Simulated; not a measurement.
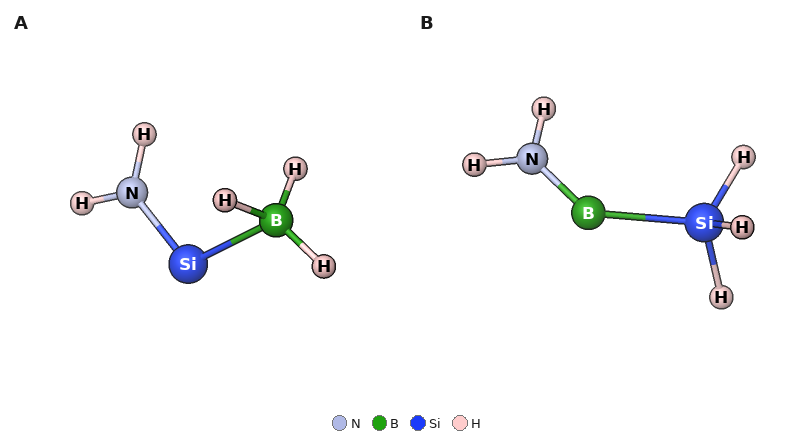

2 stationary structures of one formula. Charge 0, doublet. Geometries: PBE0-D4/def2-TZVP. Electronic energies: PBE0-D4/def2-TZVP, without zero-point energy. No frequency run is at hand to confirm each as a minimum. Each is one conformer, not always the lowest.

Which structure is the most stable?

B is lowest (Cs); A lies 2.3 kcal/mol above it (C1).

Of two timed runs behind this (inputs of 8 atoms), the shorter took 28 s of wall time and the longer 34 s, on 2 threads of Intel Xeon Platinum 8259CL. The hosts were shared, and the program was a development build.
